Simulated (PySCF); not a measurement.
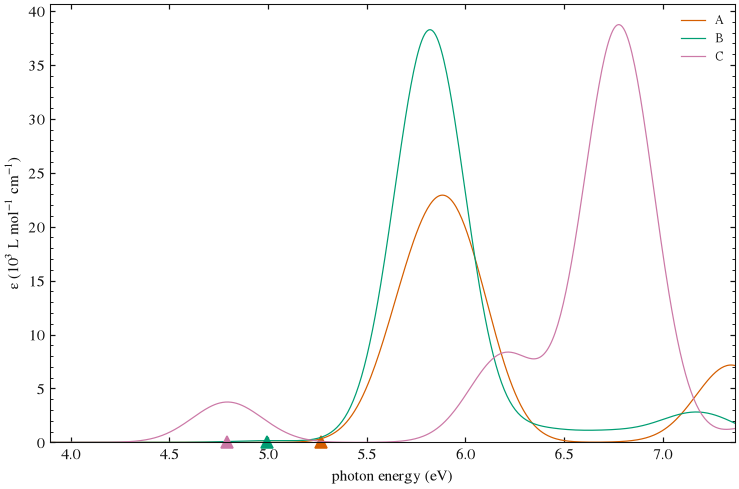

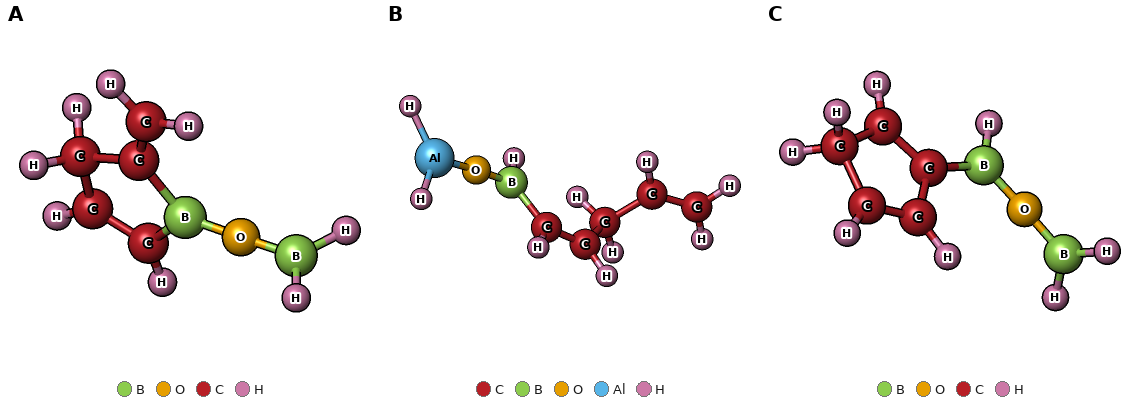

Related molecules: A is C₅H₈B₂O, SMILES BOB1C=CCC1=C; B is C₅H₁₀AlBO, SMILES C=CC/C=C\B[O][AlH2], singlet; C is C₅H₈B₂O, SMILES BOBC1=CCC=C1. Vertical TDDFT absorption, ωB97X-D/def2-SVPD, PySCF, at a GFN2-xTB geometry (no frequency check); Gaussians of 1/e half-width 0.25 eV, triangles mark S1, and the range ends where the computed states of one molecule run out.

### How does the lowest singlet move?

A: 5.27 eV (f = 0.000, mainly HOMO−2 → LUMO (98 %)); B: 5.00 eV (f = 0.002, mixed, the largest part being HOMO−1 → LUMO (45 %)); C: 4.79 eV (f = 0.058, mainly HOMO → LUMO (97 %)). From A to B it shifts 0.27 eV to the red; the leading orbital pair differs. From A to C it shifts 0.47 eV to the red, but one of these states is bright and the other nearly dark, so it isn't one band that moves.

### And the brightest state of each within the range drawn?

A: S3 at 5.97 eV, f = 0.25; B: S3 at 5.82 eV, f = 0.58; C: S7 at 6.78 eV, f = 0.60.

Caveats, for all or some of the runs: core orbitals are frozen in the response; one conformer of a flexible molecule; the tight-binding geometry is rougher than a DFT one and adds to the error.

Timing: 3 timed runs behind this (TDDFT wB97X-D/def2-SVPD; inputs of 16 to 18 atoms) took 55 to 72 s of wall time each, on one thread of Arm Neoverse V1. The hosts were shared, so the times are rough.
